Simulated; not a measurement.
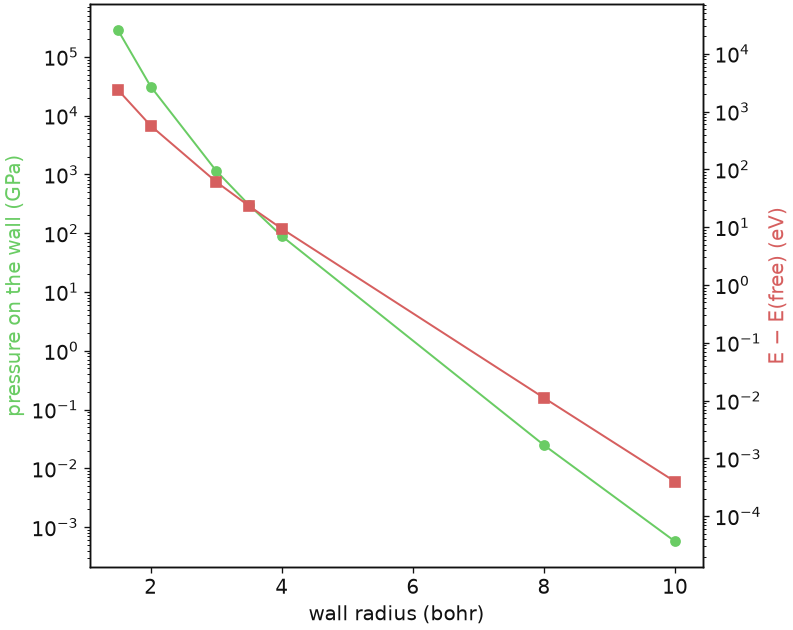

A free Cn atom; electrons: [Rn] 5f14 6d10 7s2. It is put inside a hard spherical wall of varying radius. The calculation used the in-house radial solver at this level: scalar-relativistic Kohn-Sham, r2SCAN, spin-polarised, spherical densities, finite nucleus. The plot shows the pressure on the wall (left axis) and the energy above the free species (right axis).

> Read the pressure and the energy cost of confinement.

The pressure grows from 0.00057 GPa at 10 bohr through 300 GPa at 3.5 bohr to 290000 GPa at 1.5 bohr, and the energy above the free species from 0.000397 eV through 23.3 eV to 2369 eV. The pressure is −dE/dV with V = 4πR³/3.

Run times: 9 timed runs behind this needed 0.31 to 0.35 s of wall time each (median 0.32 s), on one thread (processor not recorded).
